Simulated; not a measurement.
Input

```
crystal:
  periodic: [false, false, false]
  atoms:
    - { symbol: Ga, position_ang: [0.0, 0.0, 0.0] }
    - { symbol: H, position_ang: [0.0, 0.0, 1.82] }
    - { symbol: H, position_ang: [1.3596, 0.0, -0.785] }
    - { symbol: H, position_ang: [-1.3596, 0.0, -0.785] }
    - { symbol: C, position_ang: [0.0, 0.0, 3.23] }
    - { symbol: H, position_ang: [-0.5653, -0.8805, 3.6005] }
    - { symbol: H, position_ang: [1.0452, -0.0494, 3.6005] }
    - { symbol: H, position_ang: [-0.4798, 0.9298, 3.6005] }
magnetization:
  spin_polarized: true
  initial_magnetization: 1
basis:
  gaussian: { orbitals: def2-SVP }
hamiltonian:
  xc: b3lyp
relax:
  f_tol: 0.15
  max_steps: 25
  restrain:
    - { distance: [1, 4], at: 2.31, k: 30.0 }
    - { distance: [0, 1], at: 1.57, k: 30.0 }
output:
  orbitals: {}
```

Run with:

```sh
dft run input.yaml --threads 2 --pin off --max-ram 3072MiB --backend cpu --events-out ev --progress --plain --runs-dir out
```

The fields are those of the relaxed geometry.

Theory: UKS B3LYP/def2-SVP.

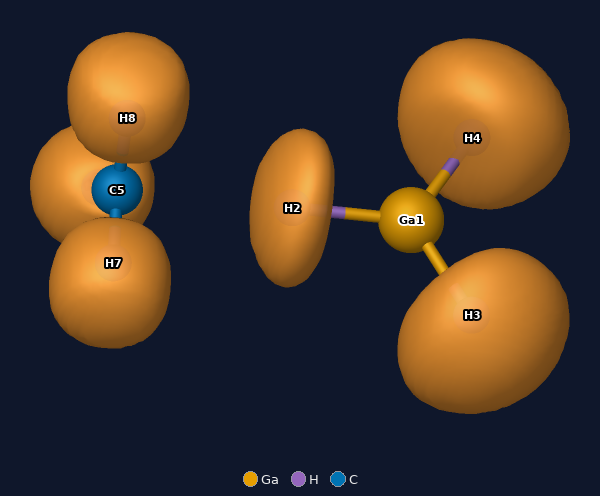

GaH3···CH3 (doublet). Isosurface of the electron localisation function at 0.9 (orange), seen at a tilt. Core shells and regions of very low density are left out.

Identify the bonds, lone pairs and shells in this picture.

Answer. The surface consists of six regions around hydrogen nuclei.

Values along some short contacts:
C5···H2 (2.32 Å): the ELF dips to about 0.10 between them. C–H (1.09 Å): the ELF climbs to about 1 towards the hydrogen, as it does in any bond to H: a covalent bond by its length.

Time and hardware: the B3LYP/def2-SVP relaxation behind this (8 atoms in its input) needed 14 s of wall time on 2 threads of Arm Neoverse V1, with a peak memory of 0.19 GiB. The host was shared, so the time is rough. The program was a development build.
